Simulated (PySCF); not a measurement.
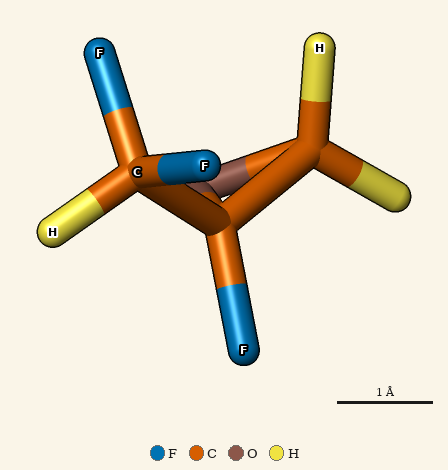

**Figure 1.** The structure as given in the input (stick view, seen at a tilt). Bond lengths as drawn: C–C 1.46 to 1.52 Å, C–F 1.35 to 1.36 Å, C–H 1.08 to 1.10 Å and C–O 1.36 to 1.41 Å.

NMR shielding calculation of C3H3F3O

The run: NMR shielding calculation of C3H3F3O. Method and program: GIAO B97-D/def2-SVPD NMR shielding, non-relativistic, gas phase (PySCF 2.14.0).

The geometry comes from this level: GFN2-xTB. It belongs to a series of runs on one base structure; here: B97-D/def2-SVPD; aux def2-universal-jkfit. Figures and captions count atoms from 1; the log counts them from 0 in places.

**The program's output**
```
final grid: 95760 points
cycle   1  E = -490.0482251515  dE =  1.108e+00  |g| = 9.693e-01  |ddm| = 4.289e+00
cycle   2  E = -489.4622520729  dE =  5.860e-01  |g| = 2.064e+00  |ddm| = 2.873e+00
cycle   3  E = -490.2037999600  dE = -7.415e-01  |g| = 1.810e-01  |ddm| = 2.167e+00
cycle   4  E = -490.2075220678  dE = -3.722e-03  |g| = 1.230e-01  |ddm| = 3.075e-01
cycle   5  E = -490.2100927308  dE = -2.571e-03  |g| = 2.191e-02  |ddm| = 1.152e-01
cycle   6  E = -490.2101949790  dE = -1.022e-04  |g| = 6.046e-03  |ddm| = 3.565e-02
cycle   7  E = -490.2102022940  dE = -7.315e-06  |g| = 1.353e-03  |ddm| = 8.172e-03
cycle   8  E = -490.2102026186  dE = -3.246e-07  |g| = 4.436e-04  |ddm| = 1.544e-03
cycle   9  E = -490.2102026487  dE = -3.014e-08  |g| = 1.377e-04  |ddm| = 5.073e-04
cycle  10  E = -490.2102026520  dE = -3.279e-09  |g| = 4.521e-05  |ddm| = 1.841e-04
cycle  11  E = -490.2102026524  dE = -3.829e-10  |g| = 1.396e-05  |ddm| = 6.915e-05
converged SCF energy = -490.2102026524

GIAO shielding tensors (ppm)
atom      isotropic    diamagn.    paramagn.     s11        s22        s33       span
  0 F      326.419     468.710    -142.291    231.879    343.457    403.922    172.042
  1 C       77.772     238.483    -160.711     58.105     80.622     94.589     36.484
  2 F      324.924     467.546    -142.622    229.985    348.257    396.531    166.545
  3 C       99.701     254.045    -154.343     50.186     88.765    160.153    109.967
  4 F      354.965     465.172    -110.206    280.607    353.483    430.805    150.198
  5 C      146.041     255.494    -109.453    102.976    156.184    178.964     75.988
  6 O      269.536     392.121    -122.584    120.292    312.786    375.531    255.238
  7 H       25.402      26.701      -1.299     23.633     24.396     28.178      4.545
  8 H       28.989      27.443       1.545     24.299     27.140     35.528     11.229
  9 H       29.045      30.888      -1.844     24.231     27.873     35.030     10.799
```

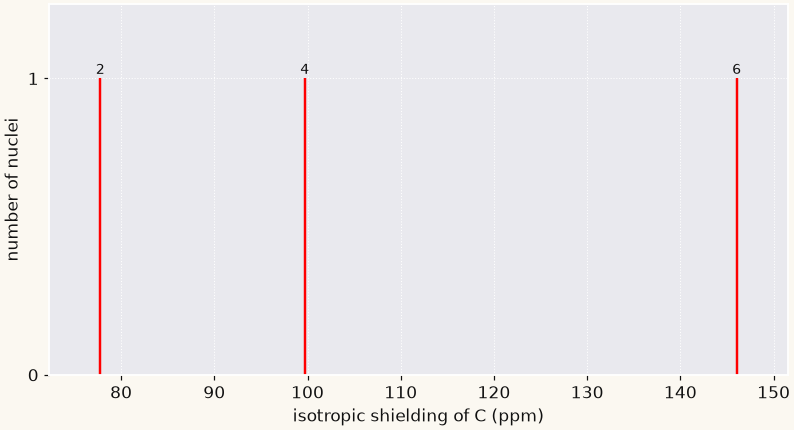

**Figure 2.** Isotropic shieldings of the carbon nuclei in this fixed geometry, labelled by atom number; shielding grows to the right, so chemical shift grows to the left. The least shielded is C2 (77.8 ppm), the most shielded C6 (146.0 ppm).

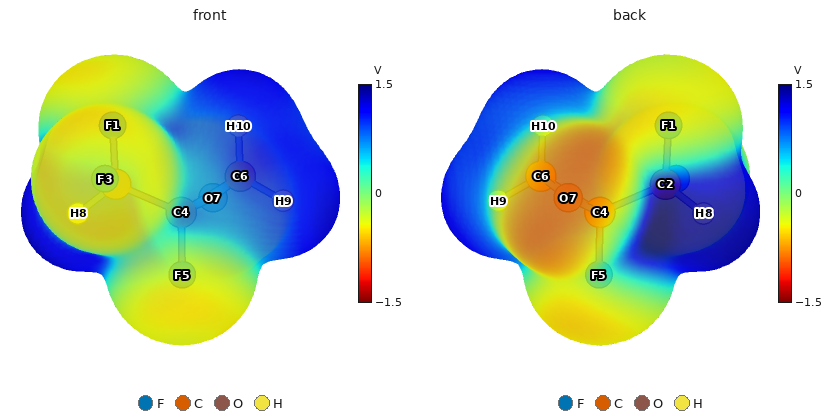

**Figure 3.** The molecular electrostatic potential painted on the density surface at 0.002 e/bohr³, seen face on and from behind; the colour scale runs from red (negative) to blue (positive). Its dipole moment is 0.75 D.

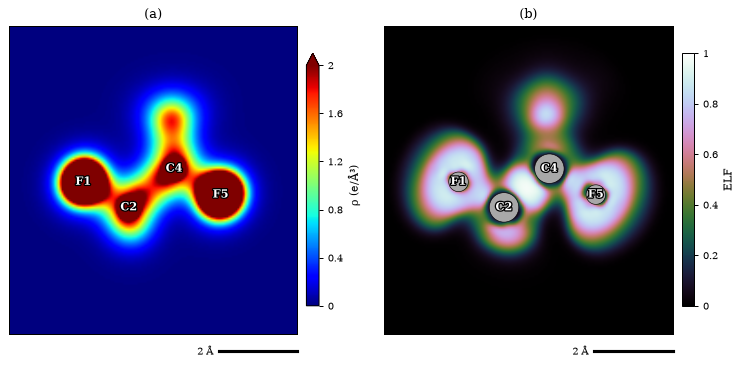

**Figure 4.** (a) electron density; (b) electron localisation function on the plane of atoms C2, C4 and F5. Grey discs, where drawn, cover atomic cores. The section cuts through F and C sites.

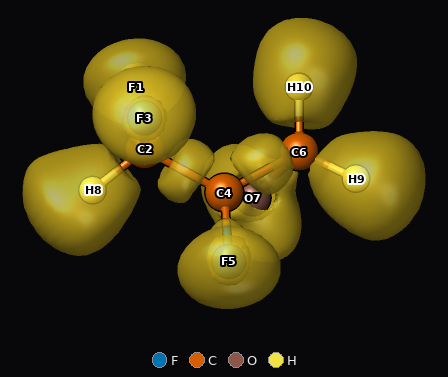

**Figure 5.** Isosurface of the electron localisation function at 0.75 (yellow), seen at a tilt. Core shells and regions of very low density are left out. Values along the shortest contacts: C–F (1.35 Å): the ELF peaks at about 0.85 between the atoms (a shared but strongly polarised pair).

This output came from the following input.

**The input**
```
{"job": {"kind": "nmr", "xc": "B97-D", "basis": "def2-SVPD", "pop": true, "scf": {"aux": "def2-universal-jkfit"}}, "charge": 0, "multiplicity": 1}
F      1.213424    -1.401561    -0.490639
C      1.249468    -0.113333    -0.104008
F      1.716692    -0.098366     1.164045
C     -0.150884     0.484243    -0.150135
F     -0.100602     1.825608     0.064457
C     -1.364156    -0.239064     0.224068
O     -1.021486     0.072896    -1.112546
H      1.956303     0.436171    -0.744435
H     -2.193330     0.323843     0.633198
H     -1.296546    -1.285782     0.493468
```

The first line tells a small driver script what to run in PySCF; the rest is the geometry in Å.

Launch command:
```bash
OMP_NUM_THREADS=1 python <driver script> task.json out
```

**Results in brief**

| quantity | value |
| --- | --- |
| outcome | converged |
| total energy | −490.210203 hartree |
| HOMO | −7.53 eV |
| LUMO | 0.09 eV |
| dipole moment | 0.75 D |
| isotropic shielding, F | 324.9 to 355.0 ppm |
| isotropic shielding, C | 77.8 to 146.0 ppm |
| isotropic shielding, O | 269.5 ppm |
| isotropic shielding, H | 25.4 to 29.0 ppm |
| hardware | 1 CPU thread, shared host |
| wall time | 38 s |
| peak memory | 0.54 GiB |

**Notes**

Settings chosen away from the usual ones: B97-D/def2-SVPD; aux def2-universal-jkfit.

Hardware: one thread of Arm Neoverse N1. The machine was shared with other jobs.
